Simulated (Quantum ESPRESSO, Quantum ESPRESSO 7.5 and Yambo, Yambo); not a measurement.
# Quasiparticle gap of TeWS (2H monolayer (Janus)) in Yambo

How does a plane-wave GW calculation on TeWS (2H monolayer (Janus)) run from the first input to the gap?

Method: PBE and many-body steps on it, plane waves, in Quantum ESPRESSO 7.5 and Yambo 5.3.0.

### 1. Starting point

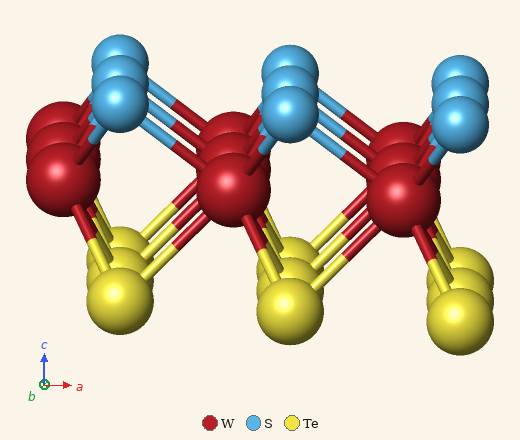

Start, viewed nearly edge on; tungsten red, sulfur blue, tellurium yellow. 3×3×1 cells are drawn.

The cell holds 3 atoms: 1 W, 1 S and 1 Te. Cell: a = 3.368 Å, b = 3.368 Å, c = 16.000 Å, α = 90.0°, β = 90.0°, γ = 120.0°. Vacuum lies along c.

The structure was relaxed with PBE. The runs that relaxed it are not among those shown. Spin-orbit coupling is left out unless a step names it.

### 2. Ground state

This step: Quantum ESPRESSO 7.5; DFT, PBE, plane waves, norm-conserving pseudopotentials.

The ground-state density comes first.

Input file pw.in:

```
&control
  calculation = 'scf'
  prefix = 'x'
  outdir = 'o'
  pseudo_dir = 'pseudo'
/
&system
  ibrav = 0
  nat = 3
  ntyp = 3
  ecutwfc = 88.0
  nbnd = 27
  force_symmorphic = .true.
/
&electrons
  conv_thr = 1e-10
  electron_maxstep = 80
  mixing_beta = 0.5
/
ATOMIC_SPECIES
  W 183.84 W.upf
  S 32.06 S.upf
  Te 127.6 Te.upf
CELL_PARAMETERS angstrom
  3.3682708720 -0.0000000000 0.0000000000
  -1.6841354360 2.9170081420 0.0000000000
  0.0000000000 0.0000000000 16.0000000000
ATOMIC_POSITIONS crystal
  W 0.3333333333 0.6666666667 0.5091082976
  S 0.6666666667 0.3333333333 0.6015853731
  Te 0.6666666667 0.3333333333 0.3893063293
K_POINTS automatic
  12 12 1 0 0 0
```

Command:

```bash
> OMP_NUM_THREADS=1 mpirun -n 4 pw.x -nk 4 -in pw.in > pw.out
```

The program printed:

```text
Program PWSCF v.7.5 starts

     This program is part of the open-source Quantum ESPRESSO suite
     for quantum simulation of materials; please cite
         "P. Giannozzi et al., J. Phys.:Condens. Matter 21 395502 (2009);
         "P. Giannozzi et al., J. Phys.:Condens. Matter 29 465901 (2017);
         "P. Giannozzi et al., J. Chem. Phys. 152 154105 (2020);
     in publications or presentations arising from this work. More details at
     Message from routine setup:
     using ibrav=0 with symmetry is DISCOURAGED, use correct ibrav instead

     G-vector sticks info

     bravais-lattice index     =            0
     lattice parameter (alat)  =       6.3651  a.u.
     unit-cell volume          =    1060.8677 (a.u.)^3
     number of atoms/cell      =            3
     number of atomic types    =            3
     number of electrons       =        44.00
     number of Kohn-Sham states=           27
     kinetic-energy cutoff     =      88.0000  Ry
     charge density cutoff     =     352.0000  Ry
     scf convergence threshold =      1.0E-10
     mixing beta               =       0.5000
     number of iterations used =            8  plain     mixing
     Exchange-correlation= PBE
                           (   1   4   3   4   0   0   0)

     celldm(1)=   6.365109  celldm(2)=   0.000000  celldm(3)=   0.000000
     celldm(4)=   0.000000  celldm(5)=   0.000000  celldm(6)=   0.000000

     crystal axes: (cart. coord. in units of alat)
               a(1) = (   1.000000  -0.000000   0.000000 )
               a(2) = (  -0.500000   0.866025   0.000000 )
               a(3) = (   0.000000   0.000000   4.750212 )

     reciprocal axes: (cart. coord. in units 2 pi/alat)
               b(1) = (  1.000000  0.577350 -0.000000 )
               b(2) = (  0.000000  1.154701 -0.000000 )
               b(3) = ( -0.000000 -0.000000  0.210517 )
     Pseudo is Norm-conserving + core correction, Zval = 14.0
     Generated using ONCVPSP code by D. R. Hamann
     Using radial grid of 1396 points,  8 beta functions with:
     Pseudo is Norm-conserving + core correction, Zval =  6.0
     Generated using ONCVPSP code by D. R. Hamann
     Using radial grid of 1146 points,  6 beta functions with:
     Pseudo is Norm-conserving + core correction, Zval = 24.0
     Generated using ONCVPSP code by D. R. Hamann
     Using radial grid of 1294 points,  8 beta functions with:
     W                14.00   183.84000     W ( 1.00)
     S                 6.00    32.06000     S ( 1.00)
     Te               24.00   127.60000     Te( 1.00)

      6 Sym. Ops. (no inversion) found

   Cartesian axes

     site n.     atom                  positions (alat units)
         1        W      tau(   1) = (  -0.0000000   0.5773503   2.4183722  )
         2        S      tau(   2) = (   0.5000000   0.2886751   2.8576579  )
         3        Te     tau(   3) = (   0.5000000   0.2886751   1.8492875  )

     number of k points=    19
                       cart. coord. in units 2pi/alat
        k(    1) = (   0.0000000   0.0000000   0.0000000), wk =   0.0138889
        k(    2) = (   0.0000000   0.0962250   0.0000000), wk =   0.0833333
        k(    3) = (   0.0000000   0.1924501   0.0000000), wk =   0.0833333
        k(    4) = (   0.0000000   0.2886751   0.0000000), wk =   0.0833333
        k(    5) = (   0.0000000   0.3849002   0.0000000), wk =   0.0833333
        k(    6) = (   0.0000000   0.4811252   0.0000000), wk =   0.0833333
        k(    7) = (   0.0000000  -0.5773503   0.0000000), wk =   0.0416667
        k(    8) = (   0.0833333   0.1443376   0.0000000), wk =   0.0833333
        k(    9) = (   0.0833333   0.2405626   0.0000000), wk =   0.1666667
        k(   10) = (   0.0833333   0.3367877   0.0000000), wk =   0.1666667
     [... 7 further rows ...]
        k(   18) = (   0.2500000   0.5292377   0.0000000), wk =   0.1666667
        k(   19) = (   0.3333333   0.5773503   0.0000000), wk =   0.0277778

     Dense  grid:   118015 G-vectors     FFT dimensions: (  40,  40, 192)

     Initial potential from superposition of free atoms

     starting charge      43.9992, renormalised to      44.0000
     Starting wfcs are   27 randomized atomic wfcs

     per-process dynamical memory:   110.3 Mb

     Self-consistent Calculation

     iteration #  1     ecut=    88.00 Ry     beta= 0.50

     Threshold (ethr) on eigenvalues was too large:
     Diagonalizing with lowered threshold

     total energy              =    -734.76768668 Ry
     estimated scf accuracy    <       0.19135629 Ry

     iteration #  2     ecut=    88.00 Ry     beta= 0.50

     total energy              =    -734.69162407 Ry
     estimated scf accuracy    <       1.42251777 Ry

     iteration #  3     ecut=    88.00 Ry     beta= 0.50

     total energy              =    -734.85383605 Ry
     estimated scf accuracy    <       0.01360761 Ry

     iteration #  4     ecut=    88.00 Ry     beta= 0.50

     total energy              =    -734.85520367 Ry
     estimated scf accuracy    <       0.00125656 Ry

     iteration #  5     ecut=    88.00 Ry     beta= 0.50

     total energy              =    -734.85528953 Ry
     estimated scf accuracy    <       0.00124625 Ry

     iteration #  6     ecut=    88.00 Ry     beta= 0.50

     total energy              =    -734.85549435 Ry
     estimated scf accuracy    <       0.00006807 Ry

     iteration #  7     ecut=    88.00 Ry     beta= 0.50

     total energy              =    -734.85550414 Ry
     estimated scf accuracy    <       0.00000221 Ry

     iteration #  8     ecut=    88.00 Ry     beta= 0.50

     total energy              =    -734.85550493 Ry
     estimated scf accuracy    <       0.00000028 Ry

     iteration #  9     ecut=    88.00 Ry     beta= 0.50

     total energy              =    -734.85550499 Ry
     estimated scf accuracy    <       0.00000006 Ry

     iteration # 10     ecut=    88.00 Ry     beta= 0.50

     total energy              =    -734.85550500 Ry
     estimated scf accuracy    <          1.6E-09 Ry

     iteration # 11     ecut=    88.00 Ry     beta= 0.50

     total energy              =    -734.85550500 Ry
     estimated scf accuracy    <          3.2E-10 Ry

     iteration # 12     ecut=    88.00 Ry     beta= 0.50

     total energy              =    -734.85550500 Ry
     estimated scf accuracy    <          2.9E-10 Ry

     iteration # 13     ecut=    88.00 Ry     beta= 0.50

     End of self-consistent calculation

          k = 0.0000 0.0000 0.0000 ( 14851 PWs)   bands (ev):

  -157.1712-107.2222-107.2222-107.1557 -71.8029 -36.0246 -35.9275 -35.9275
   -34.5257 -34.5257 -34.4571 -34.4549 -34.4549 -11.7305 -10.3694  -3.6760
    -0.5611  -0.5611  -0.3189   1.4256   1.4256   2.3928   4.9979   4.9979
     5.9501   5.9501   6.1430

          k = 0.0000 0.0962 0.0000 ( 14845 PWs)   bands (ev):

  -157.1712-107.2222-107.2222-107.1557 -71.8024 -36.0240 -35.9391 -35.9305
   -34.5257 -34.5237 -34.4558 -34.4548 -34.4545 -11.6332 -10.3033  -3.5570
    -0.9076  -0.5208  -0.1931   1.2259   1.3291   2.3451   4.8791   5.0692
     5.3394   5.8462   6.3710

          k = 0.0000 0.1925 0.0000 ( 14839 PWs)   bands (ev):

  -157.1712-107.2223-107.2222-107.1557 -71.8011 -36.0228 -35.9703 -35.9387
   -34.5256 -34.5178 -34.4554 -34.4544 -34.4508 -11.3607 -10.1041  -3.2261
    -1.4817  -0.4596  -0.2994   0.7544   1.1741   2.0895   4.3502   4.9592
     4.9772   5.8716   6.7577

          k = 0.0000 0.2887 0.0000 ( 14812 PWs)   bands (ev):

     [... further k-points ...]

     highest occupied, lowest unoccupied level (ev):     2.3928    3.6170

!    total energy              =    -734.85550500 Ry
     estimated scf accuracy    <          3.3E-11 Ry

     The total energy is the sum of the following terms:
     one-electron contribution =   -2175.16636972 Ry
     hartree contribution      =    1068.38453449 Ry
     xc contribution           =    -111.85314786 Ry
     ewald contribution        =     483.77947808 Ry

     convergence has been achieved in  13 iterations

     XML data file, charge density, pseudopotentials, collected wavefunctions

=------------------------------------------------------------------------------=
   JOB DONE.
=------------------------------------------------------------------------------=
```

The job ended after 41 s (4 MPI ranks of Arm Neoverse V2, shared host; peak memory 0.7 GiB; 2.7 min of CPU time).

Numbers from this step:

| Item | Value |
| --- | --- |
| total energy | -9998.2185 eV |
| gap | 1.224 eV |
| k of the valence top | 0, 0, 0 |
| k of the conduction bottom | 0.3333, 0.3333, 0 |
| least direct gap | 1.541 eV |

The gap is indirect, with the least direct gap 0.32 eV higher.

### 3. Bands along the symmetry lines

Levels along a band path, at the cheap level, show where the edges lie and whether the meshes to come will hold them.

Input file pw.in:

```
&control
  calculation = 'bands'
  prefix = 'x'
  outdir = 'o'
  pseudo_dir = 'pseudo'
/
&system
  ibrav = 0
  nat = 3
  ntyp = 3
  ecutwfc = 88.0
  nbnd = 28
  force_symmorphic = .true.
/
&electrons
  conv_thr = 1e-9
  electron_maxstep = 80
  diago_full_acc = .true.
  diago_thr_init = 5e-6
/
ATOMIC_SPECIES
  W 183.84 W.upf
  S 32.06 S.upf
  Te 127.6 Te.upf
CELL_PARAMETERS angstrom
  3.3682708720 -0.0000000000 0.0000000000
  -1.6841354360 2.9170081420 0.0000000000
  0.0000000000 0.0000000000 16.0000000000
ATOMIC_POSITIONS crystal
  W 0.3333333333 0.6666666667 0.5091082976
  S 0.6666666667 0.3333333333 0.6015853731
  Te 0.6666666667 0.3333333333 0.3893063293
K_POINTS crystal
  25
  0.00000000 0.00000000 0.00000000 1
  0.06250000 0.00000000 0.00000000 1
  0.12500000 0.00000000 0.00000000 1
  0.18750000 0.00000000 0.00000000 1
  0.25000000 0.00000000 0.00000000 1
  0.31250000 0.00000000 0.00000000 1
  0.37500000 0.00000000 0.00000000 1
  0.43750000 0.00000000 0.00000000 1
  0.50000000 0.00000000 0.00000000 1
  0.47916667 0.04166667 0.00000000 1
  0.45833333 0.08333333 0.00000000 1
  0.43750000 0.12500000 0.00000000 1
  0.41666666 0.16666666 0.00000000 1
  0.39583333 0.20833333 0.00000000 1
  0.37500000 0.25000000 0.00000000 1
  0.35416666 0.29166666 0.00000000 1
  0.33333333 0.33333333 0.00000000 1
  0.29166666 0.29166666 0.00000000 1
  0.25000000 0.25000000 0.00000000 1
  0.20833333 0.20833333 0.00000000 1
  0.16666666 0.16666666 0.00000000 1
  0.12500000 0.12500000 0.00000000 1
  0.08333333 0.08333333 0.00000000 1
  0.04166667 0.04166667 0.00000000 1
  0.00000000 0.00000000 0.00000000 1
```

The program printed:

```text
[banner, memory and clock lines left out]
Program PWSCF v.7.5 starts

     Atomic positions and unit cell read from directory:
     o/x.save/

     Message from routine setup:
     using ibrav=0 with symmetry is DISCOURAGED, use correct ibrav instead

     G-vector sticks info

     bravais-lattice index     =            0
     lattice parameter (alat)  =       6.3651  a.u.
     unit-cell volume          =    1060.8677 (a.u.)^3
     number of atoms/cell      =            3
     number of atomic types    =            3
     number of electrons       =        44.00
     number of Kohn-Sham states=           28
     kinetic-energy cutoff     =      88.0000  Ry
     charge density cutoff     =     352.0000  Ry
     Exchange-correlation= PBE
                           (   1   4   3   4   0   0   0)

     celldm(1)=   6.365109  celldm(2)=   0.000000  celldm(3)=   0.000000
     celldm(4)=   0.000000  celldm(5)=   0.000000  celldm(6)=   0.000000

     crystal axes: (cart. coord. in units of alat)
               a(1) = (   1.000000  -0.000000   0.000000 )
               a(2) = (  -0.500000   0.866025   0.000000 )
               a(3) = (   0.000000   0.000000   4.750212 )

     reciprocal axes: (cart. coord. in units 2 pi/alat)
               b(1) = (  1.000000  0.577350 -0.000000 )
               b(2) = (  0.000000  1.154701 -0.000000 )
               b(3) = ( -0.000000 -0.000000  0.210517 )
     Pseudo is Norm-conserving + core correction, Zval = 14.0
     Generated using ONCVPSP code by D. R. Hamann
     Using radial grid of 1396 points,  8 beta functions with:
     Pseudo is Norm-conserving + core correction, Zval =  6.0
     Generated using ONCVPSP code by D. R. Hamann
     Using radial grid of 1146 points,  6 beta functions with:
     Pseudo is Norm-conserving + core correction, Zval = 24.0
     Generated using ONCVPSP code by D. R. Hamann
     Using radial grid of 1294 points,  8 beta functions with:
     W                14.00   183.84000     W ( 1.00)
     S                 6.00    32.06000     S ( 1.00)
     Te               24.00   127.60000     Te( 1.00)

      6 Sym. Ops. (no inversion) found

   Cartesian axes

     site n.     atom                  positions (alat units)
         1        W      tau(   1) = (  -0.0000000   0.5773503   2.4183722  )
         2        S      tau(   2) = (   0.5000000   0.2886751   2.8576579  )
         3        Te     tau(   3) = (   0.5000000   0.2886751   1.8492875  )

     number of k points=    25
                       cart. coord. in units 2pi/alat
        k(    1) = (   0.0000000   0.0000000   0.0000000), wk =   0.0800000
        k(    2) = (   0.0625000   0.0360844   0.0000000), wk =   0.0800000
        k(    3) = (   0.1250000   0.0721688   0.0000000), wk =   0.0800000
[...]
[... 13 further rows ...]
        k(   24) = (   0.0416667   0.0721688   0.0000000), wk =   0.0800000
        k(   25) = (   0.0000000   0.0000000   0.0000000), wk =   0.0800000

     Dense  grid:   118015 G-vectors     FFT dimensions: (  40,  40, 192)

     The potential is recalculated from file :
     o/x.save/charge-density

     Starting wfcs are   27 randomized atomic wfcs +    1 random wfcs

     Band Structure Calculation

     End of band structure calculation

          k = 0.0000 0.0000 0.0000 ( 14851 PWs)   bands (ev):

  -157.1712-107.2222-107.2222-107.1557 -71.8029 -36.0246 -35.9275 -35.9275
   -34.5257 -34.5257 -34.4570 -34.4549 -34.4549 -11.7305 -10.3694  -3.6760
    -0.5612  -0.5612  -0.3190   1.4256   1.4256   2.3928   4.9979   4.9979
     5.9501   5.9501   6.1431   7.4044

          k = 0.0625 0.0361 0.0000 ( 14869 PWs)   bands (ev):

  -157.1712-107.2222-107.2222-107.1557 -71.8026 -36.0242 -35.9341 -35.9292
   -34.5258 -34.5246 -34.4563 -34.4549 -34.4549 -11.6754 -10.3322  -3.6087
[...]
5.5562   5.8830   6.2976   7.5193

          k = 0.1250 0.0722 0.0000 ( 14841 PWs)   bands (ev):

  -157.1712-107.2223-107.2222-107.1557 -71.8018 -36.0234 -35.9527 -35.9341
[...]
5.0725   5.8107   6.5448   7.7334

[...]
k = 0.0417 0.0722 0.0000 ( 14841 PWs)   bands (ev):

  -157.1712-107.2222-107.2222-107.1557 -71.8025 -36.0241 -35.9362 -35.9298
[...]
5.4650   5.8567   6.3324   7.5442

          k = 0.0000 0.0000 0.0000 ( 14851 PWs)   bands (ev):

  -157.1712-107.2222-107.2222-107.1557 -71.8029 -36.0246 -35.9275 -35.9275
   -34.5257 -34.5257 -34.4570 -34.4549 -34.4549 -11.7305 -10.3694  -3.6760
    -0.5612  -0.5612  -0.3190   1.4256   1.4256   2.3928   4.9979   4.9979
     5.9501   5.9501   6.1431   7.4014

     XML data file, pseudopotentials, collected wavefunctions
```

Run time: 13 s. Hardware: 4 MPI ranks; peak memory 0.52 GiB.

This step gave:

```
gap                        : 1.224 eV
k of the valence top       : 0, 0, 0
k of the conduction bottom : 0.3333, 0.3333, 0
least direct gap           : 1.541 eV
```

The gap is 1.224 eV, as in the run before at this level.

The electronic bands at the labelled points (eV, zero at the top of the highest filled band):

```
point  band 19  band 20  band 21  band 22  band 23  band 24  band 25  band 26
    Γ    -2.71    -0.97    -0.97     0.00     2.61     2.61     3.56     3.56
    M    -3.27    -2.21    -0.98    -0.81     2.06     2.08     3.02     4.07
    K    -3.71    -3.49    -2.22    -0.32     1.22     2.39     3.22     4.64
    Γ    -2.71    -0.97    -0.97     0.00     2.61     2.61     3.56     3.56
```

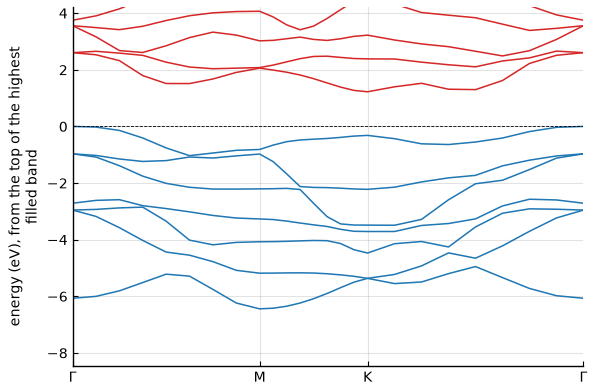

Electronic bands along the path; lines of filled and empty bands in two colours.

(Continued in part 2 of 3.)

[Paths, hosts, dates, memory and timing lines, banners, echoed tables and standing remarks are left out of the program output.]

[Logs are printed without paths, hosts, clocks, repeated set-up lines and the standing remarks that a program may print on its own settings, such as how far it seeks lower states.]

[Runs of the session that timed out or met a known fault of the program may be left out.]

[Hosts, paths, dates, database ids (printed as entryN), source tags and the programs' standing remarks are cut or masked in the printed files.]
